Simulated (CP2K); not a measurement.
# C4H10O (SMILES CC(C)CO) at DFTB2

What is the vertical ionisation energy of C4H10O at DFTB2? 

The results are computed with CP2K 2026.2.

4 further runs of the same task are left out: 3 that didn't finish, 1 set aside as unsound or not needed.

## Step 1: The system as given

C4H10O has 15 atoms, charge 0, and is taken as a singlet. SMILES: `CC(C)CO`. The shape is that of a PBE0-D4/def2-TZVP optimisation. This is one conformer, not always the lowest.

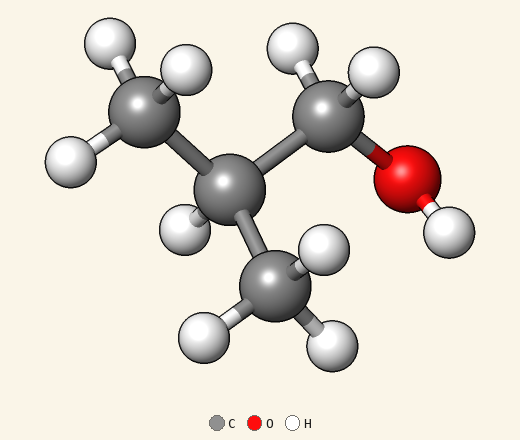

Viewed from a chosen angle; carbon grey, oxygen red, hydrogen white.

## Step 2: The energy at DFTB2

job.inp

```
&GLOBAL
    PROJECT job
    RUN_TYPE ENERGY
    PRINT_LEVEL MEDIUM
&END GLOBAL
&FORCE_EVAL
    METHOD QUICKSTEP
    &DFT
        CHARGE 0
        MULTIPLICITY 1
        &QS
            METHOD DFTB
            EPS_DEFAULT 1.0E-10
            &DFTB
                SELF_CONSISTENT T
                &PARAMETER
                    PARAM_FILE_PATH DFTB/scc
                    PARAM_FILE_NAME scc_parameter
                    UFF_FORCE_FIELD uff_table
                &END PARAMETER
            &END DFTB
        &END QS
        &POISSON
            PERIODIC NONE
            POISSON_SOLVER ANALYTIC
        &END POISSON
        &SCF
            SCF_GUESS ATOMIC
            EPS_SCF 1.0E-06
            MAX_SCF 80
            ADDED_MOS 4
            &DIAGONALIZATION
                ALGORITHM STANDARD
            &END DIAGONALIZATION
            &MIXING
                METHOD BROYDEN_MIXING
                ALPHA 0.3
                NBUFFER 8
            &END MIXING
        &END SCF
        &PRINT
            &MOMENTS
                PERIODIC F
                REFERENCE COM
                MAX_MOMENT 1
            &END MOMENTS
            &MO ON
                ENERGIES T
                OCCUPATION_NUMBERS T
                NDIGITS 6
                &EACH
                    QS_SCF 0
                &END EACH
                ADD_LAST NUMERIC
            &END MO
            &HIRSHFELD OFF
            &END HIRSHFELD
        &END PRINT
    &END DFT
    &SUBSYS
        &CELL
            ABC [angstrom] 13.6 13.9 13.8
            PERIODIC NONE
        &END CELL
        &COORD
            SCALED T
            C    0.41772426   0.49277338   0.56634783
            C    0.50883456   0.50834892   0.50436957
            C    0.56648897   0.41537050   0.49226087
            C    0.48258456   0.54891727   0.40521739
            O    0.43587132   0.63949281   0.40841304
            H    0.37818750   0.55996763   0.57973188
            H    0.43707721   0.46299640   0.63709420
            H    0.36713603   0.44217626   0.53142029
            H    0.55583456   0.56160072   0.54036232
            H    0.63286397   0.42641367   0.44899275
            H    0.52197426   0.36050719   0.45599275
            H    0.58885662   0.38626259   0.56240580
            H    0.54965074   0.55964388   0.36290580
            H    0.43722426   0.49616906   0.36581884
            H    0.37202574   0.63142086   0.43692754
        &END COORD
    &END SUBSYS
&END FORCE_EVAL
```

On the command line:

```bash
$ OMP_NUM_THREADS=1 cp2k.psmp -i job.inp -o job.out
```

Log:

```text
CP2K| version string:                                       CP2K version 2026.2
 CP2K| Input file name                                                   job.inp

 GLOBAL| Basis set file name                                           BASIS_SET
 GLOBAL| Potential file name                                           POTENTIAL
 GLOBAL| Coordinate file name                                      __STD_INPUT__
 GLOBAL| Method name                                                        CP2K
 GLOBAL| Project name                                                        job
 GLOBAL| Run type                                                         ENERGY
 GLOBAL| FFT library                                                       FFTW3
 GLOBAL| Diagonalization library                                       ScaLAPACK
 GLOBAL| Global print level                                               MEDIUM
 GLOBAL| Total number of message passing processes                             1
 GLOBAL| Number of threads for this process                                    1
 GLOBAL| CPU model name                     Intel(R) Xeon(R) Processor @ 2.70GHz

 CELL| Volume [angstrom^3]:                                          2608.752000
 CELL| Vector a [angstrom]:      13.600     0.000     0.000   |a| =    13.600000
 CELL| Vector b [angstrom]:       0.000    13.900     0.000   |b| =    13.900000
 CELL| Vector c [angstrom]:       0.000     0.000    13.800   |c| =    13.800000
 CELL| Angle (b,c), alpha [degree]:                                    90.000000
 CELL| Angle (a,c), beta  [degree]:                                    90.000000
 CELL| Angle (a,b), gamma [degree]:                                    90.000000
 CELL| Numerically orthorhombic:                                             YES
 CELL| Periodicity                                                          NONE

 GENERATE|  Preliminary Number of Bonds generated:                             0
 GENERATE|  Achieved consistency in connectivity generation.

 ATOMIC KIND INFORMATION

  1. Atomic kind: C                                     Number of atoms:       4

     AE Potential information for                                         Carbon
       Gaussian exponent of the core charge distribution:               3.373250
       Electronic configuration (s p d ...):                       4   2   0   0

  2. Atomic kind: O                                     Number of atoms:       1

     AE Potential information for                                         Oxygen
       Gaussian exponent of the core charge distribution:               3.753049
       Electronic configuration (s p d ...):                       4   4   0   0

  3. Atomic kind: H                                     Number of atoms:      10

     AE Potential information for                                       Hydrogen
       Gaussian exponent of the core charge distribution:              12.500000
       Electronic configuration (s p d ...):                       1   0   0   0

 MOLECULE KIND INFORMATION

 All atoms are their own molecule, skipping detailed information

 TOTAL NUMBERS AND MAXIMUM NUMBERS

  Total number of            - Atomic kinds:                                   3
                             - Atoms:                                         15
                             - Shell sets:                                     0
                             - Shells:                                        20
                             - Primitive Cartesian functions:                  0
                             - Cartesian basis functions:                     30
                             - Spherical basis functions:                     30

  Maximum angular momentum of the orbital basis functions:                     1

  LRI_AUX Basis:
  Total number of            - Shell sets:                                     0
                             - Shells:                                        20
                             - Primitive Cartesian functions:                  0
                             - Cartesian basis functions:                     30
                             - Spherical basis functions:                     30
                               Maximum angular momentum                        1

  RI_HXC Basis:
  Total number of            - Shell sets:                                     0
                             - Shells:                                        20
                             - Primitive Cartesian functions:                  0
                             - Cartesian basis functions:                     30
                             - Spherical basis functions:                     30
                               Maximum angular momentum                        1

  AUX_FIT ADMM-Basis:
  Total number of            - Shell sets:                                     0
                             - Shells:                                        20
                             - Primitive Cartesian functions:                  0
                             - Cartesian basis functions:                     30
                             - Spherical basis functions:                     30
                               Maximum angular momentum                        1

  Nuclear Basis:
  Total number of            - Quantum atomic kinds:                           0
                             - Quantum atoms:                                  0
                             - Shell sets:                                     0
                             - Shells:                                        20
                             - Primitive Cartesian functions:                  0
                             - Cartesian basis functions:                     30
                             - Spherical basis functions:                     30
                               Maximum angular momentum                        1

 MODULE QUICKSTEP: ATOMIC COORDINATES IN ANGSTROM

   Atom Kind Element         X             Y             Z       Z(eff)     Mass
      1    1 C     6      5.681050      6.849550      7.815600   4.0000  12.0107
      2    1 C     6      6.920150      7.066050      6.960300   4.0000  12.0107
      3    1 C     6      7.704250      5.773650      6.793200   4.0000  12.0107
      4    1 C     6      6.563150      7.629950      5.592000   4.0000  12.0107
      5    2 O     8      5.927850      8.888950      5.636100   6.0000  15.9994
      6    3 H     1      5.143350      7.783550      8.000300   1.0000   1.0079
      7    3 H     1      5.944250      6.435650      8.791900   1.0000   1.0079
      8    3 H     1      4.993050      6.146250      7.333600   1.0000   1.0079
      9    3 H     1      7.559350      7.806250      7.457000   1.0000   1.0079
     10    3 H     1      8.606950      5.927150      6.196100   1.0000   1.0079
     11    3 H     1      7.098850      5.011050      6.292700   1.0000   1.0079
     12    3 H     1      8.008450      5.369050      7.761200   1.0000   1.0079
     13    3 H     1      7.475250      7.779050      5.008100   1.0000   1.0079
     14    3 H     1      5.946250      6.896750      5.048300   1.0000   1.0079
     15    3 H     1      5.059550      8.776750      6.029600   1.0000   1.0079

 SCF PARAMETERS         Density guess:                                    ATOMIC
                        --------------------------------------------------------
                        max_scf:                                              80
                        max_scf_history:                                       0
                        max_diis:                                              4
                        --------------------------------------------------------
                        eps_scf:                                        1.00E-06
                        eps_scf_history:                                0.00E+00
                        eps_diis:                                       1.00E-01
                        eps_eigval:                                     1.00E-05
                        --------------------------------------------------------
                        level_shift [a.u.]:                             0.000000
                        added MOs                                         4    0
                        --------------------------------------------------------
                        Mixing method:                            BROYDEN_MIXING
                                                charge density mixing in g-space
                        --------------------------------------------------------
                        No outer SCF

 PW_GRID| Information for grid number                                          1
 PW_GRID| Cutoff [a.u.]                                                      1.0
 PW_GRID| spherical cutoff:                                                   NO
 PW_GRID|   Bounds   1             -6       5                Points:          12
 PW_GRID|   Bounds   2             -6       5                Points:          12
 PW_GRID|   Bounds   3             -6       5                Points:          12
 PW_GRID| Volume element (a.u.^3)   10.19         Volume (a.u.^3)     17604.7313
 PW_GRID| Grid span                                                    FULLSPACE

 POISSON| Solver                                                        ANALYTIC
 POISSON| Periodicity                                                       NONE

 Extrapolation method: initial_guess

 Number of electrons:                                                         32
 Number of occupied orbitals:                                                 16
 Number of molecular orbitals:                                                20

 Number of orbital functions:                                                 30
 Number of independent orbital functions:                                     30

 SCF WAVEFUNCTION OPTIMIZATION

  Step     Update method      Time    Convergence         Total energy    Change
  ------------------------------------------------------------------------------
     1 NoMix/Diag. 0.30E+00    0.0     1.18115538       -10.8577686152 -1.09E+01
     2 NoMix/Diag. 0.30E+00    0.0     0.14487836       -13.9472336811 -3.09E+00
     3 NoMix/Diag. 0.30E+00    0.0     0.07600288       -13.9567341373 -9.50E-03
     4 NoMix/Diag. 0.30E+00    0.0     0.04642403       -13.9595493915 -2.82E-03
     5 NoMix/Diag. 0.30E+00    0.0     0.02863545       -13.9604697183 -9.20E-04
     6 NoMix/Diag. 0.30E+00    0.0     0.01797551       -13.9608093693 -3.40E-04
     7 NoMix/Diag. 0.30E+00    0.0     0.01145867       -13.9609405830 -1.31E-04
     8 NoMix/Diag. 0.30E+00    0.0     0.00741661       -13.9609942800 -5.37E-05
     9 NoMix/Diag. 0.30E+00    0.0     0.00486318       -13.9610167896 -2.25E-05
    10 NoMix/Diag. 0.30E+00    0.0     0.00322706       -13.9610265065 -9.72E-06
    11 NoMix/Diag. 0.30E+00    0.0     0.00216371       -13.9610307715 -4.26E-06
    12 NoMix/Diag. 0.30E+00    0.0     0.00146451       -13.9610326826 -1.91E-06
    13 NoMix/Diag. 0.30E+00    0.0     0.00099968       -13.9610335536 -8.71E-07
    14 NoMix/Diag. 0.30E+00    0.0     0.00068774       -13.9610339584 -4.05E-07
    15 NoMix/Diag. 0.30E+00    0.0     0.00047654       -13.9610341502 -1.92E-07
    16 NoMix/Diag. 0.30E+00    0.0     0.00033241       -13.9610342430 -9.28E-08
    17 NoMix/Diag. 0.30E+00    0.0     0.00023333       -13.9610342887 -4.57E-08
    18 NoMix/Diag. 0.30E+00    0.0     0.00016474       -13.9610343117 -2.30E-08
    19 NoMix/Diag. 0.30E+00    0.0     0.00011695       -13.9610343235 -1.18E-08
    20 NoMix/Diag. 0.30E+00    0.0     0.00008345       -13.9610343297 -6.14E-09
    21 NoMix/Diag. 0.30E+00    0.0     0.00005983       -13.9610343329 -3.24E-09
    22 NoMix/Diag. 0.30E+00    0.0     0.00004309       -13.9610343346 -1.73E-09
    23 NoMix/Diag. 0.30E+00    0.0     0.00003116       -13.9610343356 -9.37E-10
    24 NoMix/Diag. 0.30E+00    0.0     0.00002293       -13.9610343361 -5.11E-10
    25 NoMix/Diag. 0.30E+00    0.0     0.00001727       -13.9610343364 -2.80E-10
    26 NoMix/Diag. 0.30E+00    0.0     0.00001300       -13.9610343365 -1.55E-10
    27 NoMix/Diag. 0.30E+00    0.0     0.00000978       -13.9610343366 -8.56E-11
    28 NoMix/Diag. 0.30E+00    0.0     0.00000735       -13.9610343367 -4.76E-11
    29 NoMix/Diag. 0.30E+00    0.0     0.00000553       -13.9610343367 -2.65E-11
    30 NoMix/Diag. 0.30E+00    0.0     0.00000415       -13.9610343367 -1.48E-11
    31 NoMix/Diag. 0.30E+00    0.0     0.00000312       -13.9610343367 -8.27E-12
    32 NoMix/Diag. 0.30E+00    0.0     0.00000234       -13.9610343367 -4.64E-12
    33 NoMix/Diag. 0.30E+00    0.0     0.00000176       -13.9610343367 -2.61E-12
    34 NoMix/Diag. 0.30E+00    0.0     0.00000132       -13.9610343367 -1.45E-12
    35 NoMix/Diag. 0.30E+00    0.0     0.00000099       -13.9610343367 -8.21E-13

  *** SCF run converged in    35 steps ***

  Core Hamiltonian energy:                                    -14.18834062961844
  Repulsive potential energy:                                   0.20840162484105
  Electronic energy:                                            0.01890466805970
  Dispersion energy:                                            0.00000000000000

  Total energy:                                               -13.96103433671769

 MULLIKEN POPULATION ANALYSIS

  # Atom   Element   Kind        Atomic population                    Net charge
       1                1                 4.186808                     -0.186808
       2                1                 4.029070                     -0.029070
       3                1                 4.189872                     -0.189872
       4                1                 3.893750                      0.106250
       5                2                 6.435054                     -0.435054
       6                3                 0.945931                      0.054069
       7                3                 0.940569                      0.059431
       8                3                 0.945516                      0.054484
       9                3                 0.945648                      0.054352
      10                3                 0.942868                      0.057132
      11                3                 0.943163                      0.056837
      12                3                 0.940233                      0.059767
      13                3                 0.963496                      0.036504
      14                3                 0.985110                      0.014890
      15                3                 0.712912                      0.287088
 # Total charge                          32.000000                     -0.000000

 TB_DIPOLE| Dipole type                                             non-periodic
 TB_DIPOLE| Ref. Point [Bohr]      12.33727854      13.73696863      12.36138017
 TB_DIPOLE| Moment [a.u.]          -0.19800126      -0.42429833       0.21623348
 TB_DIPOLE| Moment [Debye]         -0.50326896      -1.07845867       0.54961063
 TB_DIPOLE| Derivative [a.u.]       0.00000000       0.00000000       0.00000000

 MO| EIGENVALUES AND OCCUPATION NUMBERS
 MO|
 MO|  Index      Eigenvalue [a.u.]        Eigenvalue [eV]             Occupation
 MO|      1              -0.859781             -23.395844               2.000000
 MO|      2              -0.672584             -18.301952               2.000000
 MO|      3              -0.570068             -15.512330               2.000000
 MO|      4              -0.551146             -14.997452               2.000000
 MO|      5              -0.465271             -12.660670               2.000000
 MO|      6              -0.410763             -11.177420               2.000000
 MO|      7              -0.376675             -10.249851               2.000000
 MO|      8              -0.368768             -10.034701               2.000000
 MO|      9              -0.357607              -9.730979               2.000000
 MO|     10              -0.330695              -8.998669               2.000000
 MO|     11              -0.321673              -8.753160               2.000000
 MO|     12              -0.315874              -8.595377               2.000000
 MO|     13              -0.300717              -8.182914               2.000000
 MO|     14              -0.288052              -7.838290               2.000000
 MO|     15              -0.266263              -7.245394               2.000000
 MO|     16              -0.219976              -5.985857               2.000000
 MO|     17               0.257116               6.996482               0.000000
 MO|     18               0.277822               7.559927               0.000000
 MO|     19               0.284659               7.745961               0.000000
 MO|     20               0.340949               9.277705               0.000000
 MO| Sum:                                                              32.000000
 MO| E(Fermi):           -0.219976 a.u.         -5.985857 eV
 MO| Band gap:            0.477092 a.u.         12.982339 eV

 ENERGY| Total FORCE_EVAL ( QS ) energy [hartree]            -13.961034336717690

 MEMORY| Estimated peak process memory [MiB]                                 186

 -------------------------------------------------------------------------------
 ----                             MULTIGRID INFO                            ----
 -------------------------------------------------------------------------------
 total grid count     :             0              cutoff [a.u.]            1.00

 -------------------------------------------------------------------------------
 -                                                                             -
 -                                T I M I N G                                  -
 -                                                                             -
 -------------------------------------------------------------------------------
 SUBROUTINE                       CALLS  ASD         SELF TIME        TOTAL TIME
                                MAXIMUM       AVERAGE  MAXIMUM  AVERAGE  MAXIMUM
 CP2K                                 1  1.0    0.004    0.004    0.093    0.093
 qs_energies                          1  2.0    0.000    0.000    0.062    0.062
 scf_env_do_scf                       1  3.0    0.000    0.000    0.061    0.061
 scf_env_do_scf_inner_loop           35  4.0    0.002    0.002    0.061    0.061
 qs_scf_new_mos                      35  5.0    0.000    0.000    0.050    0.050
 calculate_dm_sparse                 35  6.0    0.000    0.000    0.029    0.029
 cp_dbcsr_plus_fm_fm_t               35  7.0    0.000    0.000    0.028    0.028
 qs_init_subsys                       1  2.0    0.015    0.015    0.025    0.025
 dbcsr_multiply_generic              35  8.0    0.001    0.001    0.021    0.021
 eigensolver                         35  6.0    0.001    0.001    0.012    0.012
 make_m2s                            70  9.0    0.001    0.001    0.011    0.011
 dbcsr_complete_redistribute        106  8.3    0.005    0.005    0.010    0.010
 copy_dbcsr_to_fm                    36  5.9    0.000    0.000    0.009    0.009
 cp_fm_syevd                         35  7.0    0.000    0.000    0.009    0.009
 parser_read_line                   105  3.0    0.000    0.000    0.006    0.006
 -------------------------------------------------------------------------------

 -------------------------------------------------------------------------------
```

It took 1.2 s on 1 thread of Intel Xeon at 2.70GHz, shared host; peak memory 0.25 GiB.

(Part 1 of 2 ends here.)
